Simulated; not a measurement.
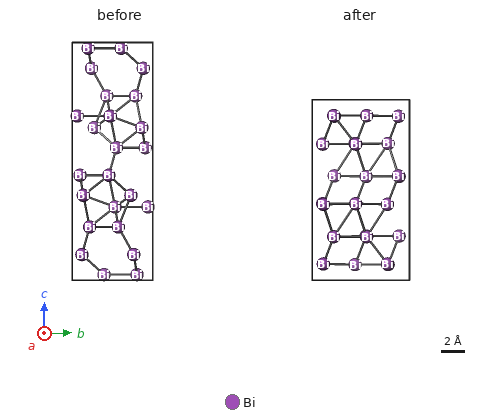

The structure of a crystal of Bi (built on the alpha-boron_166 type) (coarse preliminary run) before (left) and after (right) a relaxation, at one scale.

The picture is a ball-and-stick view of the conventional cell (3 times the calculation's cell), seen along the a axis. Lengths and directions refer to the drawn axes.

Case: alpha-boron type (R-3m, No. 166).

Theory: DFT PBE, scalar-relativistic, plane waves, PAW.

Input file:
```yaml
crystal:
  lattice:
    - [4.2023704902, 2.4262397338, 7.1667317192]
    - [-4.2023704902, 2.4262397338, 7.1667317192]
    - [0.0, -4.8524794674, 7.1667317192]
  atoms:
    - { symbol: Bi, position: [0.01019, 0.65361, 0.01019] }
    - { symbol: Bi, position: [0.01019, 0.01019, 0.65361] }
    - { symbol: Bi, position: [0.65361, 0.01019, 0.01019] }
    - { symbol: Bi, position: [0.98981, 0.34639, 0.98981] }
    - { symbol: Bi, position: [0.34639, 0.98981, 0.98981] }
    - { symbol: Bi, position: [0.98981, 0.98981, 0.34639] }
    - { symbol: Bi, position: [0.22118, 0.6306, 0.22118] }
    - { symbol: Bi, position: [0.22118, 0.22118, 0.6306] }
    - { symbol: Bi, position: [0.6306, 0.22118, 0.22118] }
    - { symbol: Bi, position: [0.77882, 0.3694, 0.77882] }
    - { symbol: Bi, position: [0.3694, 0.77882, 0.77882] }
    - { symbol: Bi, position: [0.77882, 0.77882, 0.3694] }
basis:
  ecutwfc: 420
kpoints:
  mp_grid: { grid: [3, 3, 3] }
hamiltonian:
  xc: pbe
scf:
  occupations: { method: gaussian, width: 0.1 }
  lower_state_search: "off"
output:
  forces: true
  stress: true
  eigenvalues: true
relax:
  adjacent_minimum: "off"
  f_tol: 0.04
  max_steps: 70
  cell: { stress_tol: 0.4 }
```

**Describe what moved and what it gained.**

The largest moves relative to the cell, 1.12 Å, are those of Bi7, Bi8, Bi9, Bi10, Bi11 and Bi12. Bi8 goes along [1 2 3]. The volume changes by +10.4 %, with a = b 8.405 → 10.133 Å (+20.6 %), c 21.500 → 16.324 Å (−24.1 %). Near-neighbour distances that change, for instance: Bi7–Bi11 6.435 → 3.250 Å, Bi7–Bi11 (another image) 3.051 → 4.812 Å, Bi1–Bi5 4.983 → 3.583 Å, Bi1–Bi2 2.997 → 3.445 Å. New bonds form: Bi7–Bi11 (6.44 → 3.25 Å), Bi7–Bi12 (6.44 → 3.25 Å), Bi8–Bi10 (6.44 → 3.25 Å), Bi8–Bi11 (6.44 → 3.25 Å). Among the angles between lasting bonds that change: Bi11–Bi1–Bi12 107.0° → 177.3°, Bi2–Bi8–Bi4 107.9° → 63.3°, Bi4–Bi8–Bi9 143.5° → 178.6°. The space group stays R-3m (No. 166). The energy falls by 485 meV per atom in 21 accepted moves (26 points after the start). The largest force component goes from 2.2 to 0.019 eV/Å. Pressure: 12.80 GPa at the start and 0.02 GPa at the end. The line search rejected the trial steps at points 14, 22, 24 of the run. The SCF was repeated twice at an unchanged geometry on a basis and grid sized afresh for the cell, which shifted the energy by 13.9 meV per atom at most. The run took of the order of 8 core-minutes on a shared host.
